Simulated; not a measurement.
# Σ5 (310) boundary in bcc Mo with P (substitutional): structure and resistance, part 2 of 2

How much does the Σ5 (310) boundary in bcc Mo with P (substitutional) reflect electrons?

unnamed code; plane-wave DFT, PBE, PAW files; relaxation of a bicrystal slab with its lowest layers held; PAW set soft_1 (the session's first sound run).

So far. Step 2 (Relaxing the bicrystal): The largest force component on a free atom ends at 0.027 eV/Å, under the tolerance of 0.03, after 18 steps.

## Step 3: Transmission across the boundary

This step: plane-wave DFT, PBE, PAW files; ballistic transport by layer matching (Landauer), zero bias; boundary relaxed in a short slab, bulk layers laid on; PAW set soft_1.

System of this step: Σ5 (310) boundary in bcc Mo with P (substitutional). The cell holds 44 atoms: 43 Mo and 1 P. Its edges and angles: a = 5.219 Å, b = 3.147 Å, c = 50.768 Å, α = 90.0°, β = 90.0°, γ = 72.5°. It derives from Mo. Regions: lower grain, 18 atoms (18 Mo); boundary, 12 atoms (11 Mo and 1 P); upper grain, 14 atoms (14 Mo). Vacuum lies along c.

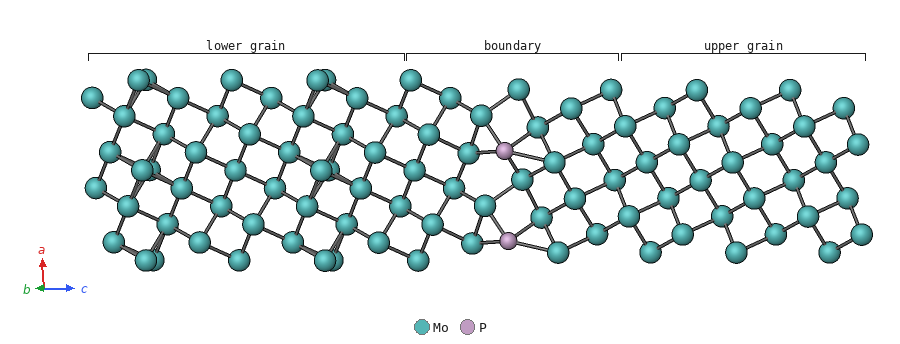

The cell of this step (molybdenum teal, phosphorus pink). 2×1×1 cells are drawn. Some periodic images of atoms are drawn too.

File input.yaml:

```yaml
crystal:
  lattice:
    - [5.2187091076, 0.0, 0.0]
    - [0.9488562014, 3.0005467684, 0.0]
    - [0.0, 0.0, 50.7677624325]
  atoms:
    - { symbol: Mo, position: [-9.2000000002, -6.8999999999, 0.0787901575] }
    - { symbol: Mo, position: [-8.8000000002, -6.5999999999, 0.0983925338] }
    - { symbol: Mo, position: [-8.4000000001, -6.2999999999, 0.11799491] }
    - { symbol: Mo, position: [-8.0000000001, -5.9999999999, 0.1375972862] }
    - { symbol: Mo, position: [-7.6000000001, -5.6999999999, 0.1571996625] }
    - { symbol: Mo, position: [-7.2000000001, -5.3999999999, 0.1768020387] }
    - { symbol: Mo, position: [-6.8000000001, -5.0999999999, 0.1964044149] }
    - { symbol: Mo, position: [-6.4000000001, -4.7999999999, 0.2160067912] }
    - { symbol: Mo, position: [-6.0000000001, -4.4999999999, 0.2356091674] }
    - { symbol: Mo, position: [-5.6000000001, -4.1999999999, 0.2552115436] }
    - { symbol: Mo, position: [-5.2000000001, -3.8999999999, 0.2748139199] }
    - { symbol: Mo, position: [-4.8000000001, -3.6, 0.2944162961] }
    - { symbol: Mo, position: [-4.4000000001, -3.3, 0.3140186723] }
    - { symbol: Mo, position: [-4.0, -3.0, 0.3336210486] }
    - { symbol: Mo, position: [-3.6, -2.7, 0.3532234248] }
    - { symbol: Mo, position: [-3.2, -2.4, 0.372825801] }
    - { symbol: Mo, position: [-2.8, -2.1, 0.3924281773] }
    - { symbol: Mo, position: [-2.4, -1.8, 0.4120305535] }
    - { symbol: Mo, position: [1.0, 0.5, 0.4316329297] }
    - { symbol: Mo, position: [0.3996877748, 0.8001561126, 0.4513886581] }
    - { symbol: Mo, position: [0.8006374832, 0.0996812584, 0.470795689] }
    - { symbol: Mo, position: [0.1893318483, 0.4053340759, 0.4908607395] }
    - { symbol: Mo, position: [0.6084743388, 0.6957628306, 0.5087666861] }
    - { symbol: P, position: [0.2185414178, -0.1092707089, 0.5343535339] }
    - { symbol: Mo, position: [0.8993154173, 0.5503422914, 0.5496712867] }
    - { symbol: Mo, position: [0.4771052969, 0.2614473515, 0.5666213801] }
    - { symbol: Mo, position: [1.0917599555, -0.0458799777, 0.5888539744] }
    - { symbol: Mo, position: [0.6886978355, 0.6556510822, 0.6072786108] }
    - { symbol: Mo, position: [1.293090246, 0.353454877, 0.6273914034] }
    - { symbol: Mo, position: [0.8930588962, 0.0534705519, 0.6467765752] }
    - { symbol: Mo, position: [-2.5069411038, -2.2465294481, 0.6663789514] }
    - { symbol: Mo, position: [-2.9069411038, -2.5465294481, 0.6859813277] }
    - { symbol: Mo, position: [-3.3069411038, -2.8465294481, 0.7055837039] }
    - { symbol: Mo, position: [-3.7069411038, -3.1465294481, 0.7251860801] }
    - { symbol: Mo, position: [-4.1069411038, -3.4465294481, 0.7447884564] }
    - { symbol: Mo, position: [-4.5069411038, -3.7465294481, 0.7643908326] }
    - { symbol: Mo, position: [-4.9069411038, -4.0465294481, 0.7839932088] }
    - { symbol: Mo, position: [-5.3069411038, -4.3465294481, 0.8035955851] }
    - { symbol: Mo, position: [-5.7069411039, -4.6465294481, 0.8231979613] }
    - { symbol: Mo, position: [-6.1069411039, -4.946529448, 0.8428003375] }
    - { symbol: Mo, position: [-6.5069411039, -5.246529448, 0.8624027138] }
    - { symbol: Mo, position: [-6.9069411039, -5.546529448, 0.88200509] }
    - { symbol: Mo, position: [-7.3069411039, -5.846529448, 0.9016074662] }
    - { symbol: Mo, position: [-7.7069411039, -6.146529448, 0.9212098425] }
kpoints:
  mp_grid: { grid: [8, 8, 1] }
hamiltonian:
  xc: pbe
  pseudopotentials: { kind: paw, paw: { folder: soft_1 } }
scf:
  occupations: { method: fermi_dirac, width: 0.1 }
output:
  transmission:
    leads: [[10, 11], [35, 36]]
    kmesh: [20, 20]
    e_range: [-0.1, 0.1]
    de: 0.05
  write_potential: true
  write_density: true
  volumetric_format: npy
  elf: true
```

On the command line:

```
> dft run input.yaml --threads 4 --pin off --max-ram 15360MiB --backend cpu --events-out ev --progress --plain --runs-dir out
```

Numbers of over 12 decimals in the logs are rounded to 6 here.

What it wrote:

```text
[...]
Crystal: 44 atoms, lattice volume = 794.971 Å³
Basis set: ecut = 420 eV, 15625 PW (Γ)
Bands: 365, of which v1, the nominal top of the filled ones, is band 304 counted from 1 (303 counted from 0)
Symmetry: 2 space group operations
[...]
k-points: 21 of 64 (time reversal used)
[...]
SCF iter   1: F=—  HF=-213890.606514 eV  |F-HF|=—  |Δ(HF+E_count)|=         —  Δρ=1.00e-1  dr2=5.86e2  ethr=3.10e-3  ⟨swp⟩=6.1  Hψ=27265  notcnv=0
[...]
SCF iter  12: F=-213859.267499 eV  HF=-213859.267499 eV  |F-HF|=1.26e-8  |Δ(HF+E_count)|=   1.37e-7  Δρ=1.57e-6  dr2=5.10e-8  ethr=1.65e-11  ⟨swp⟩=15.3  Hψ=23958  notcnv=0
SCF 1 converged in 12 iterations: F = -213859.267499 eV  dr2 = 5.10e-8
[...]
transmission: 714 of 7104 steps passed
transmission: 1422 of 7104 steps passed
[...]
transmission: 7104 of 7104 steps passed
WARN: The output density's exchange-correlation potential varies sharply where the density is thin. Do not read a vacuum level from v_tot or v_xc, or from such a field of the output density. On a cell that repeats whose density bears no net charge and no dipole along the vacuum's axis use v_es (v_loc + v_h of the components); under efield.dipole_correction with no amplitude use v_es + v_field, which holds any externa [...]
SCF converged after 12 iterations
Free energy (F): -213859.267499 eV
[...]
Internal energy: -213858.167863 eV  (E = F + TS)
E sigma→0 (E₀):  -213858.717681 eV
Entropy (-TS):   -1.099635 eV (-24.992 meV/atom)
Fermi energy:    17.502962 eV
[...]
--- Band table (eV; the first three rows and the last of 21) ---
  k-point 0: bands = [... 300 lower, 17.2489, 17.2822, 17.2832, 17.3896, 17.4156, 17.4681, 17.4758, 17.5084, ... 57 higher]
  k-point 1: bands = [... 300 lower, 17.0509, 17.1263, 17.2107, 17.2524, 17.3361, 17.3679, 17.4443, 17.4874, ... 57 higher]
  k-point 2: bands = [... 300 lower, 16.8217, 16.8426, 16.9348, 17.0911, 17.3823, 17.4610, 17.5467, 17.6289, ... 57 higher]
  k-point 20: bands = [... 300 lower, 17.4230, 17.5077, 17.5094, 17.5894, 17.6350, 17.6490, 17.6727, 17.6940, ... 57 higher]
--- Transmission ---
  basis      : 141 plane waves across, 64 finite elements along
  points     : 111, standing for a mesh of 20 x 20
  energies   : 5 from -0.100000 to 0.100000 eV about the Fermi level, 0.050000 eV apart; the leads are filled to 0.000000 eV, and channels, transmission and decay are at 0.000000 eV
  crystal 0  : Mo2, at the sites [10, 11], period 1.9903 Å, over 19.90 Å; its Hamiltonian steps by up to 8.4 meV
    offset         : up to 0.0000 Å between an atom of the period and one for which it stands
    channels       : 2.495000e0 a spin
    conductance    : none, the energies end too early or step too widely for 300 K: set another output.transmission.e_range or a lower de, or, where they end at an eighth of basis.ecutwfc, a higher one
    slowest decay  : 0.0223 /Å at (0.4500, 0.3000)
[...]
channels       : 2.485000e0 a spin
[...]
slowest decay  : 0.0253 /Å at (0.4500, 0.3000)
  junction   : crystal 0 to crystal 1, 13.45 to 38.31 Å
    transmission   : 1.106032e0 a spin
[...]
```

Wall time 8.6 min (4 threads of Intel Xeon Platinum 8488C (Sapphire Rapids), shared host); peak memory 9 GiB.

Numbers from this step:

```yaml
free_energy: -213859.2675 eV
energy_at_zero_smearing: -213858.7177 eV
fermi_energy: 17.50 eV
cell_area: 15.66 Å²
transmission_per_spin_nearest_the_fermi_level: 1.106
open_channels_per_spin_nearest_the_fermi_level: 2.495
open_channels_per_spin_upper_lead: 2.485
step_of_the_lead_s_potential: 8.4 meV
step_of_the_upper_lead_s_potential: 12.1 meV
```

Per spin. Table of transmission, zone mean by energy, zero at the Fermi level:

```csv
energy (eV),"transmission, zone mean"
-0.1000,1.09
-0.0500,1.08
0.0000,1.11
0.0500,1.11
0.1000,1.11
```

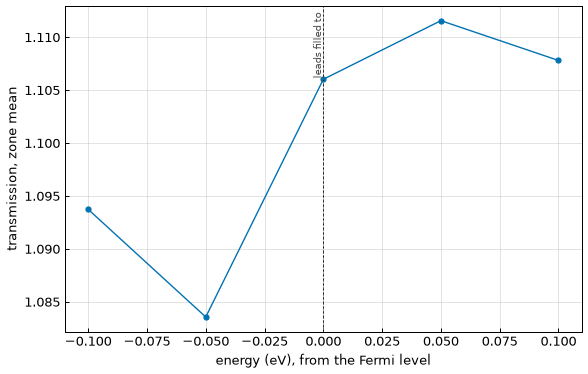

Transmission, zone mean against energy.

Per spin. Table of open channels, zone mean by energy, zero at the Fermi level:

```csv
energy (eV),lead,upper lead
-0.1000,2.52,2.52
-0.0500,2.52,2.50
0.0000,2.50,2.48
0.0500,2.58,2.57
0.1000,2.67,2.68
```

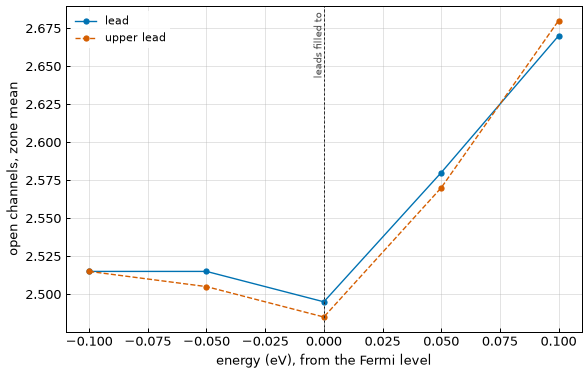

Open channels, zone mean against energy.

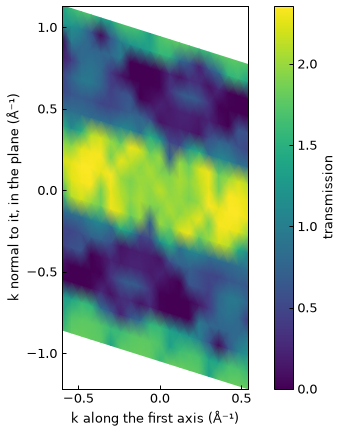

Transmission over k1 and k2. At 0.0000 eV from the Fermi level.

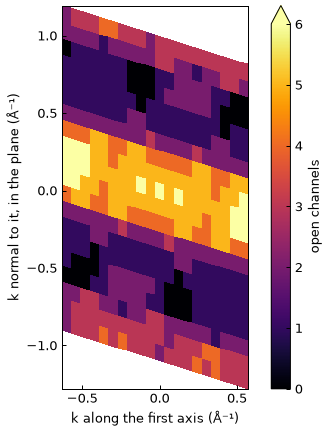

Open channels over k1 and k2. At 0.0000 eV from the Fermi level.

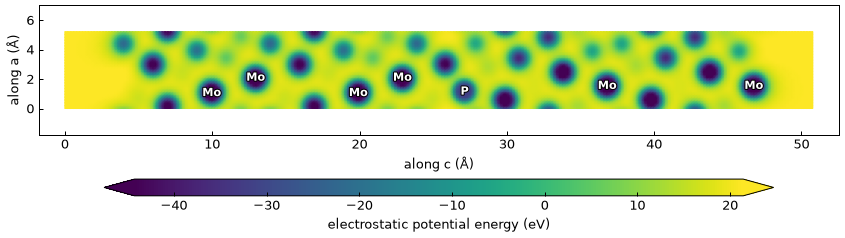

Electrostatic potential energy in the ca plane at fractional y = 0.853, with atoms of Mo and P within 0.2 Å of it. With pseudopotentials it is smooth inside the atoms' cores, unlike the true potential.

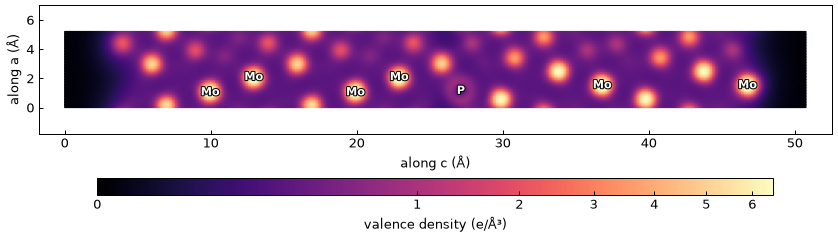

Valence density in the ca plane at fractional y = 0.853, with atoms of Mo and P within 0.2 Å of it. It is the smooth field of the valence electrons, not physical close to the nuclei. The colour scale is stretched toward low values.

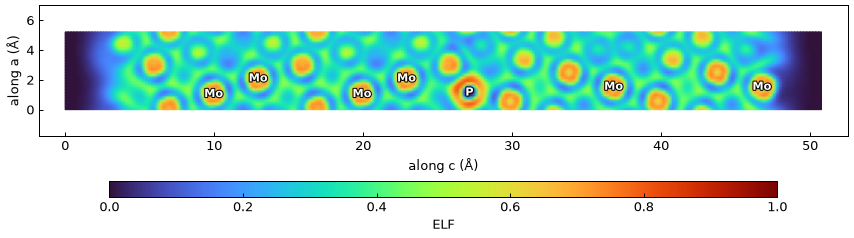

ELF in the ca plane at fractional y = 0.853, with atoms of Mo and P within 0.2 Å of it. It is the smooth field of the valence electrons, not physical close to the nuclei.

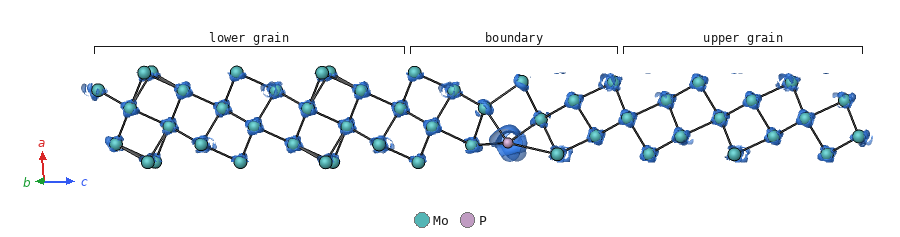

Surface of ELF = 0.73.

Over the solved energies the transmission per spin lies between 1.08 and 1.11, out of 2.56 channels of the lead on average (up to 2.67).

## Step 4: Specific resistance

This step: plane-wave DFT, PBE, PAW files; ballistic transport by layer matching (Landauer), zero bias; specific resistance of the boundary; PAW set soft_1.

This step gave:

```yaml
area_resistance: 1.045 fΩ m²
t_over_the_leads_mean_channel_count: 0.4311
```

Averaged over the energies near the Fermi level, 43.1 % of the channels pass, which makes 1.04 fΩ m².

By hand, with T and the leads' channels N averaged over the energies near the Fermi level: RA = A (h/2e²)(1/T − ½[1/N₁ + 1/N₂]) = 15.66×10⁻²⁰ m² × 12 906 Ω × (1/1.101 − ½[1/2.555 + 1/2.551]) = 1.04 fΩ m².

## Step 5: Results

```
specific resistance of the boundary : 1.04 fΩ m²
share of channels that pass         : 0.431
```

**Reading.** The boundary has a specific resistance of 1.0 fΩ m². The boundary reflects 57 % of the channels; 1.0 fΩ m² is 10×10⁻¹² Ω·cm². That equals the resistance of 19 nm of bulk Mo at 300 K (measured 5.52 µΩ cm, CRC Handbook of Chemistry and Physics, 84th ed., 2003, Electrical Resistivity of Pure Metals). One P in 15.7 Å² of boundary is a high coverage. In the relaxation the upper grain slid sideways by about 1.5 Å, so the result belongs to the position that it found, not to the starting one. Each plane of this narrow cell holds one atom, so the solute fills a whole plane. One starting structure was relaxed; another shift or atom count at the boundary may lie lower.

[Logs are printed without paths, hosts, clocks, repeated set-up lines and the standing remarks that a program may print on its own settings, such as how far it seeks lower states.]

[Hosts, paths, dates, database ids (printed as entryN), source tags and the programs' standing remarks are cut or masked in the printed files.]
